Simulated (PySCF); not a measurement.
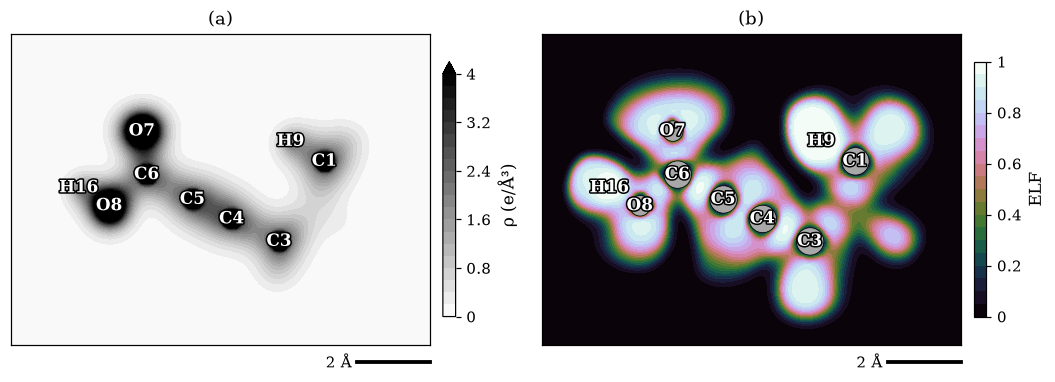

Figure. C6H8O2. (a) electron density; (b) electron localisation function on the plane of atoms C6, O8 and H16. Grey discs cover the atomic cores in the ELF map.

Geometry: GFN2-xTB.

All numbers below come from PySCF, PBE0/pcSseg-1, SCF density, gas phase, non-relativistic.

```xyz
16

C    -2.0039    0.8547   -0.2676
C    -1.8083   -0.2002    0.8130
C    -0.7628   -1.2459    0.4017
C     0.5416   -0.6490    0.2518
C     1.6194   -0.1233    0.1478
C     2.8802    0.5455    0.0106
O     3.0159    1.6998   -0.3042
O     3.9115   -0.2702    0.2821
H    -1.0651    1.3651   -0.4704
H    -2.3540    0.3971   -1.1907
H    -2.7378    1.5918    0.0488
H    -1.4864    0.2806    1.7389
H    -2.7536   -0.7110    1.0083
H    -0.7029   -2.0383    1.1535
H    -1.0480   -1.7006   -0.5518
H     4.7466    0.2129    0.1844
```

Describe what can be read from this map.

Answer.
- The plane passes through C, O and H nuclei.
- C–C (1.20 Å): ρ is about 2.7 e/Å³ halfway; the ELF peaks at about 0.85 between the atoms (a multiple bond).
- C–O (1.20 Å): the density is about 3.3 e/Å³ at the midpoint; the ELF peaks at about 0.85 between the atoms: a short, multiple covalent bond.
- O–H (0.97 Å): ρ is about 3.7 e/Å³ halfway; the ELF climbs to about 1 towards the hydrogen, as it does in any bond to H; an ordinary covalent bond to hydrogen.
- C–O (1.34 Å): ρ is about 2.4 e/Å³ halfway; the ELF peaks at about 0.90 between the atoms (a shared but strongly polarised pair).
- C–H (1.09 Å): ρ is about 2 e/Å³ halfway; the ELF climbs to about 1 towards the hydrogen: an ordinary covalent bond to hydrogen.
- The ELF also peaks beside O8 and O7, away from the bonds: lone-pair regions.

Timing: the PBE0/pcSseg-1 NMR shielding run behind this (16 atoms in its input) took 28 s on one thread of Arm Neoverse V1, with a peak memory of 0.78 GiB. The host was shared, so the time is rough.
